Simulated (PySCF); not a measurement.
## Run report: C$_{2}$H$_{7}$GeN, geometry relaxation

- system: C$_{2}$H$_{7}$GeN
- method: PBE0-D3(BJ)/def2-SVP geometry optimisation, gas phase (PySCF 2.14.0)

It belongs to a series of runs on one base structure; here: H on Ge replaced by CH=NMe.

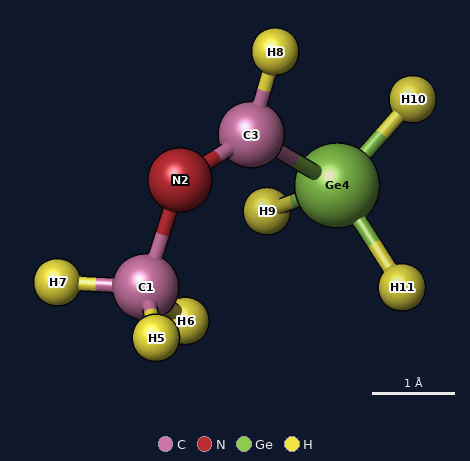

Figure 1. The structure as given in the input (ball-and-stick view, seen at a tilt; atoms are numbered from 1 in the order of the input). Sticks mark near contacts. Bond lengths as drawn: C–Ge 2.02 Å, C–H 1.06 to 1.11 Å, C–N 1.24 to 1.42 Å and Ge–H 1.46 to 1.51 Å.

**Input file**
```
{"job": {"xc": "PBE0", "basis": "def2-SVP", "d3": "d3bj", "grid": 1, "shake": 0.01, "kind": "geom"}, "charge": 0, "multiplicity": 1}
C     -1.689990    -0.097270     0.070900
N     -0.940420     1.109680     0.163090
C      0.293690     1.079630     0.095680
Ge     1.581790    -0.459140    -0.127310
H     -2.315190    -0.169990     0.961170
H     -1.099320    -0.972300    -0.066300
H     -2.384320     0.033000    -0.776320
H      0.824890     2.051780     0.184810
H      1.367390    -1.199400    -1.393860
H      2.938440     0.078790    -0.111710
H      1.461150    -1.480610     0.984190
```

The first line tells a small driver script what to run in PySCF; the rest is the geometry in Å.

Machine: 1 CPU thread, shared host.

Launch command:
```bash
OMP_NUM_THREADS=1 python <driver script> task.json out
```

**Output**
```
step   0  E = -2211.34611178  max force = 0.052807
step   1  E = -2211.35281308  max force = 0.009500
step   2  E = -2211.35344200  max force = 0.003137
step   3  E = -2211.35332896  max force = 0.003158
step   4  E = -2211.35348227  max force = 0.000776
step   5  E = -2211.35349161  max force = 0.000188
optimisation converged
```

**Trajectory as extended XYZ (Å, eV, eV/Å), 6 frames, from step=0 to step=5**
```
11
Properties=species:S:1:pos:R:3:forces:R:3 step=0 energy=-60173.79267
C    -1.6900   -0.0973    0.0709   -1.0583   1.4651  -0.2892
N    -0.9404    1.1097    0.1631   -1.6435   0.0694   0.1854
C     0.2937    1.0796    0.0957    2.7154   0.2533  -0.0436
Ge    1.5818   -0.4591   -0.1273   -1.5477   0.2426   0.5859
H    -2.3152   -0.1700    0.9612   -0.2126  -0.2505   0.3079
H    -1.0993   -0.9723   -0.0663    0.7414  -1.3451  -0.1414
H    -2.3843    0.0330   -0.7763   -0.0508  -0.2680   0.0084
H     0.8249    2.0518    0.1848   -0.0938  -0.1114  -0.0477
H     1.3674   -1.1994   -1.3939   -0.2015  -0.4879  -1.0223
H     2.9384    0.0788   -0.1117    1.4391   0.7029   0.0193
H     1.4611   -1.4806    0.9842   -0.0876  -0.2702   0.4373
11
Properties=species:S:1:pos:R:3:forces:R:3 step=1 energy=-60173.97502
C    -1.4841    0.1464   -0.2515    0.2859  -0.4885  -0.0145
N    -0.7219    1.3481   -0.1531    0.3545   0.1295  -0.0218
C     0.5456    1.3218   -0.2252   -0.4246  -0.0604   0.0097
Ge    1.7333   -0.2526   -0.4540    0.3828  -0.0276  -0.1132
H    -2.1029    0.0282    0.6518   -0.0122   0.0013   0.0240
H    -0.8728   -0.7868   -0.3873   -0.2560   0.3232   0.0639
H    -2.1816    0.2223   -1.0976   -0.0711   0.0324  -0.0766
H     1.0585    2.2942   -0.1464    0.0527   0.0358   0.0086
H     1.4787   -0.9989   -1.8019    0.0677   0.1722   0.3068
H     3.1891    0.3298   -0.4438   -0.4067  -0.2347  -0.0276
H     1.5813   -1.2608    0.7160    0.0270   0.1167  -0.1594
11
Properties=species:S:1:pos:R:3:forces:R:3 step=2 energy=-60173.99214
C    -1.4956    0.1461   -0.2506    0.0353  -0.1613  -0.0332
N    -0.7206    1.3440   -0.1567    0.0880  -0.0171  -0.0074
C     0.5434    1.3101   -0.2265   -0.0863   0.0612   0.0173
Ge    1.7530   -0.2494   -0.4545    0.0414   0.0342  -0.0080
H    -2.1170    0.0419    0.6536   -0.0044   0.0142  -0.0010
H    -0.9074   -0.7894   -0.3792   -0.0298   0.0851   0.0134
H    -2.1949    0.2313   -1.0986   -0.0041   0.0159   0.0114
H     1.0572    2.2839   -0.1453    0.0349   0.0027  -0.0042
H     1.5075   -0.9852   -1.7857   -0.0093   0.0097   0.0073
H     3.1881    0.3161   -0.4492   -0.0577  -0.0330  -0.0070
H     1.6096   -1.2578    0.6996   -0.0081  -0.0117   0.0113
11
Properties=species:S:1:pos:R:3:forces:R:3 step=3 energy=-60173.98906
C    -1.4605    0.1315   -0.2550   -0.0772   0.0630   0.0050
N    -0.7163    1.3503   -0.1544   -0.0552   0.1030  -0.0016
C     0.5465    1.3434   -0.2211    0.0370  -0.1624  -0.0114
Ge    1.7192   -0.2422   -0.4506    0.0603   0.0643   0.0252
H    -2.0813    0.0103    0.6477    0.0010   0.0031  -0.0049
H    -0.8500   -0.7838   -0.3846    0.0177  -0.0270  -0.0054
H    -2.1613    0.2048   -1.1036    0.0143   0.0014   0.0193
H     1.0657    2.3156   -0.1423   -0.0672  -0.0068   0.0089
H     1.4442   -0.9701   -1.7749   -0.0192  -0.0323  -0.0648
H     3.1624    0.2769   -0.4580    0.0962   0.0161  -0.0027
H     1.5547   -1.2450    0.7036   -0.0078  -0.0223   0.0325
11
Properties=species:S:1:pos:R:3:forces:R:3 step=4 energy=-60173.99323
C    -1.4801    0.1383   -0.2533   -0.0207   0.0042   0.0039
N    -0.7184    1.3461   -0.1549   -0.0002   0.0310  -0.0101
C     0.5449    1.3253   -0.2228   -0.0009  -0.0381   0.0023
Ge    1.7399   -0.2448   -0.4520    0.0006   0.0207   0.0130
H    -2.1013    0.0270    0.6503   -0.0005   0.0034  -0.0018
H    -0.8822   -0.7863   -0.3830    0.0114  -0.0092  -0.0025
H    -2.1806    0.2209   -1.1006    0.0041   0.0036   0.0073
H     1.0609    2.2986   -0.1436   -0.0165   0.0003   0.0067
H     1.4754   -0.9761   -1.7792   -0.0120  -0.0163  -0.0310
H     3.1788    0.2938   -0.4567    0.0399   0.0107  -0.0013
H     1.5861   -1.2511    0.7026   -0.0052  -0.0102   0.0136
11
Properties=species:S:1:pos:R:3:forces:R:3 step=5 energy=-60173.99349
C    -1.4830    0.1397   -0.2521   -0.0057  -0.0094  -0.0097
N    -0.7188    1.3463   -0.1569    0.0024   0.0031   0.0073
C     0.5445    1.3219   -0.2230    0.0045  -0.0009   0.0046
Ge    1.7433   -0.2454   -0.4535    0.0043   0.0026   0.0028
H    -2.1059    0.0332    0.6509    0.0012   0.0018  -0.0001
H    -0.8860   -0.7866   -0.3778   -0.0017   0.0034  -0.0002
H    -2.1820    0.2212   -1.1005   -0.0018   0.0000   0.0011
H     1.0593    2.2954   -0.1409   -0.0002   0.0016  -0.0037
H     1.4794   -0.9759   -1.7835   -0.0036   0.0005  -0.0004
H     3.1837    0.2958   -0.4561   -0.0001  -0.0014  -0.0017
H     1.5887   -1.2539    0.7004    0.0008  -0.0013   0.0000
```

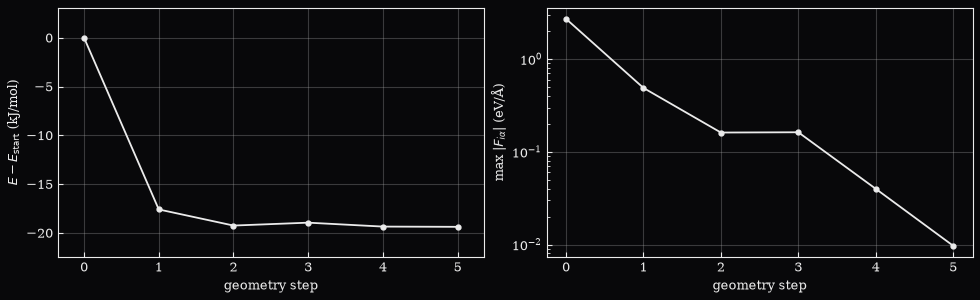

Figure 2. Progress of the relaxation, step by step (steps are counted from 0).

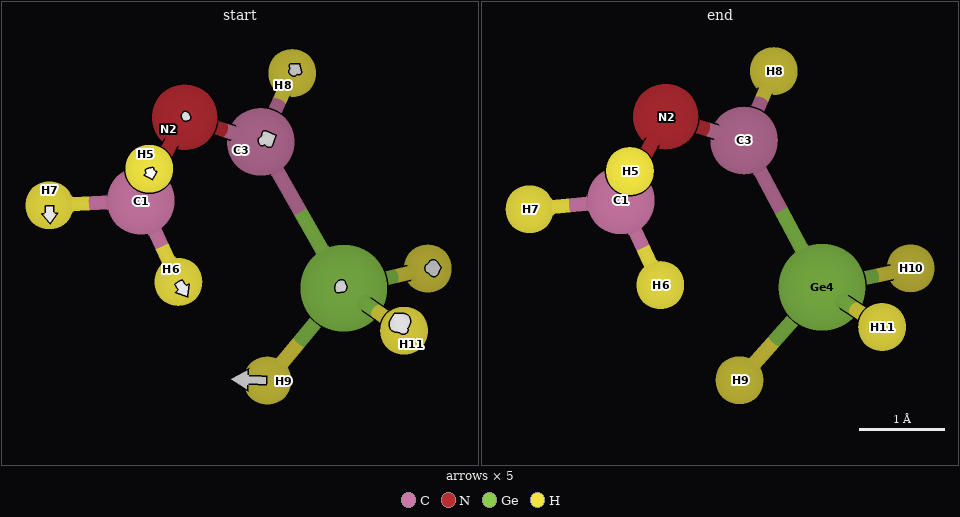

Figure 3. Before (left) and after (right) the relaxation, at one scale (ball-and-stick view, seen at a tilt). The white arrows give the displacements, magnified 5 times. After 5 geometry steps the energy has fallen by 19.4 kJ/mol. The largest force component goes from 2.7 to 0.0097 eV/Å. The largest move after the best rigid fit is that of H9, 0.093 Å. By element the largest moves are H 0.093 Å, C 0.053 Å, Ge 0.035 Å, N 0.020 Å. Among the contacts that change: Ge4–H10 1.459 → 1.539 Å, Ge4–H9 1.483 → 1.540 Å, C1–H6 1.065 → 1.109 Å, C3–Ge4 2.019 → 1.987 Å. Among the angles that change: Ge4–C3–H8 111.8° → 115.0°, H5–C1–H6 111.6° → 108.4°, N2–C3–Ge4 131.4° → 128.6°. (Atoms are counted from 1 in the order of the input.)

**Summary**

- outcome: converged
- total energy: −2211.353492 hartree
- dipole moment: 1.01 D
- point group: Cs
- wall time: 21 s
- peak memory: 0.44 GiB

Hardware: one thread of Arm Neoverse V2. The machine was shared with other jobs.
